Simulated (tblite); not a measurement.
C6H7FN (charge +1): frequency calculation

System: C6H7FN, charge +1.
Method: GFN2-xTB harmonic vibrations, gas phase (tblite 0.8.0).

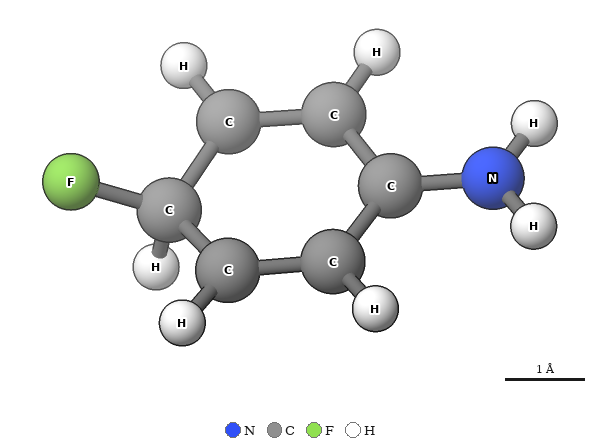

*The structure (ball-and-stick view, seen at a tilt).*

Bond lengths as drawn: C–C 1.34 to 1.48 Å, C–F 1.36 Å, C–H 1.08 to 1.12 Å, C–N 1.31 Å and H–N 1.01 Å.

Key numbers:

```tsv
quantity	value
outcome	converged
total energy	−642.0916 eV
zero-point energy	72.3890 kcal/mol
hardware	1 CPU thread, shared host
wall time	0.77 s
peak memory	0.6 GiB
```

Input:
```
{"job": {"kind": "ir", "xc": "GFN2-xTB", "basis": "xTB"}, "charge": 1, "multiplicity": 1}
N      2.240758    -0.258933    -0.153240
C      0.940301    -0.106594    -0.098759
C      0.361025     1.207289    -0.080139
C     -0.971378     1.377103    -0.028591
C     -1.895683     0.219899    -0.131513
F     -3.030583     0.380618     0.602270
C     -1.258281    -1.105085     0.073631
C      0.077248    -1.248065     0.021068
H      2.861868     0.538836    -0.204707
H      2.663694    -1.178455    -0.132175
H      1.025759     2.058458    -0.056754
H     -1.424048     2.354494     0.055088
H     -1.920497    -1.943535     0.233949
H      0.530774    -2.223523     0.119436
H     -2.237944     0.217224    -1.195901
```

The first line tells a small driver script what to run in tblite; the rest is the geometry in Å.

Launch command:
```bash
OMP_NUM_THREADS=1 python <driver script> task.json out
```

Output:
```
mode    cm-1     km/mol
  1      88.6      0.96
  2     241.1      6.69
  3     285.4      4.75
  4     357.0      0.09
  5     404.6      7.89
  6     406.2      4.10
  7     469.6     12.50
  8     577.9      2.87
  9     601.3      0.72
 10     662.1    260.54
 11     683.4      6.24
 12     766.8     28.76
 13     789.3      0.95
 14     829.1     25.79
 15     868.1     77.42
 16     919.6      0.06
 17     923.7      5.35
 18     945.6      1.20
 19     961.6      2.23
 20    1022.5     20.71
 21    1090.5     48.59
 22    1100.0      8.89
 23    1162.2     20.18
 24    1188.1     36.77
 25    1211.3      0.57
 26    1290.1      0.49
 27    1308.8     12.29
 28    1403.7     43.75
 29    1412.8     11.48
 30    1574.1    463.29
 31    1577.1     23.31
 32    1630.4    162.78
 33    2685.1     31.83
 34    3086.3      4.65
 35    3086.9      5.54
 36    3098.6      9.92
 37    3098.7      7.74
 38    3388.8    224.70
 39    3440.0     63.63
ZPE 302.877  H(298)-E 323.708  G(298)-E 221.730 kJ/mol  S 342.04 J/(mol K)
```

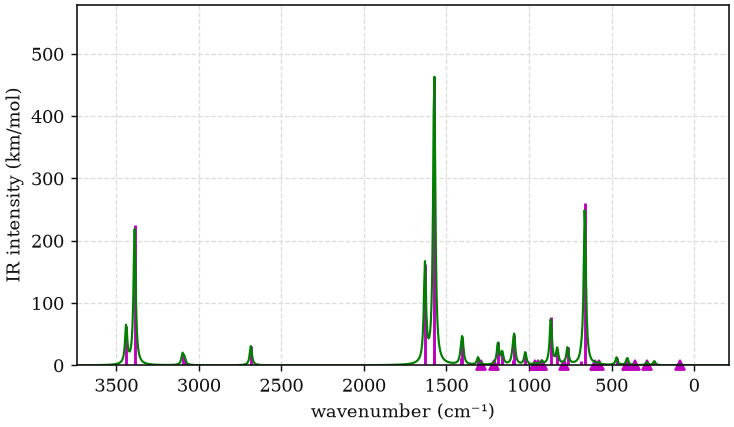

*Harmonic infrared spectrum, unscaled: sticks (degenerate modes added up, dark ones marked on the axis) with a Lorentzian envelope of 16 cm⁻¹ full width, scaled to the tallest stick.*

39 modes from 89 to 3440 cm⁻¹, none imaginary. The strongest line is at 1574 cm⁻¹ (463 km/mol).

Hardware used: one thread of Arm Neoverse N1. The machine was shared with other jobs.
